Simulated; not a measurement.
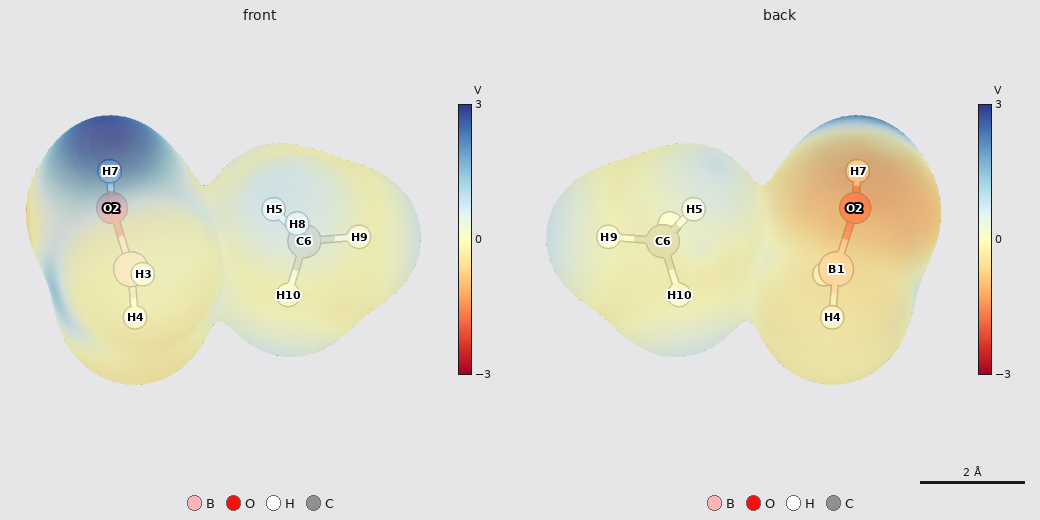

*BH3O···CH4. The electrostatic potential painted on the density surface at 0.002 e/bohr³, seen from the front and from behind; the colour scale runs from red (negative) to blue (positive).*

The reactant side of a reaction path; geometry: PBE0-D4/def2-TZVP.

All numbers below come from RKS PBE0-D4/def2-TZVPP.

```xyz
10

B    -0.1862    0.3273   -1.6653
O    -1.5147    0.1609   -1.5067
H     0.5288   -0.6151   -1.8764
H     0.2298    1.4466   -1.5941
H    -0.4917    0.1806    1.4911
C     0.5466   -0.1133    1.6427
H    -1.7956   -0.7553   -1.5741
H     0.7014   -1.1239    1.2650
H     0.7804   -0.0856    2.7066
H     1.2009    0.5778    1.1113
```

Q: Describe the electrostatic potential map.

A: The most negative region (about −1.2 V) lies over O2, the most positive (about +2.8 V) over H7. O2 is a likely acceptor of a hydrogen bond.

Time and hardware: a run of the PBE0-D4/def2-TZVPP calculation behind this (10 atoms in its input) needed 2 s on 2 threads of Arm Neoverse V1. The host was shared with other jobs. The program was a development build.
